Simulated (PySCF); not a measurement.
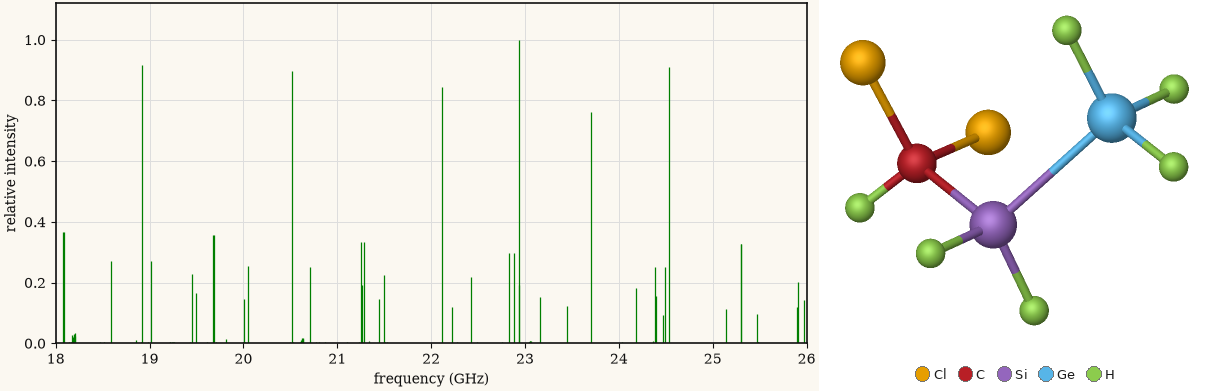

CH₆Cl₂GeSi, SMILES ClC(Cl)[SiH2][GeH3], singlet. Simulated rotational absorption lines between 18 and 26 GHz at 2 K: rigid rotor with the equilibrium constants and dipole of one optimised conformer (PBE0-D3(BJ)/def2-SVP, PySCF 2.14.0), commonest isotopes; no centrifugal distortion, hyperfine structure, internal rotation or nuclear-spin weights; lines within 1 MHz of each other are summed.

**What are the rotational constants, and what kind of rotor is it?**

Rotational constants A, B, C = 2.013, 0.8398, 0.7569 GHz; Ray's κ = −0.87, an asymmetric top on the prolate side.

**Which dipole components drive the lines?**

|μa|, |μb|, |μc| = 0.20, 0.01, 1.33 D; c-type lines carry 99 % of the intensity in this range.

Caveats: coarse grid, loose stop and no frequency check, small forces are noise and the end may be a saddle.

Run time: the PBE0-D3(BJ)/def2-SVP geometry optimisation behind this (11 atoms in its input) took 70 s of wall time on one thread of Arm Neoverse N1, with a peak memory of 0.56 GiB. The host was shared, so the time is rough.
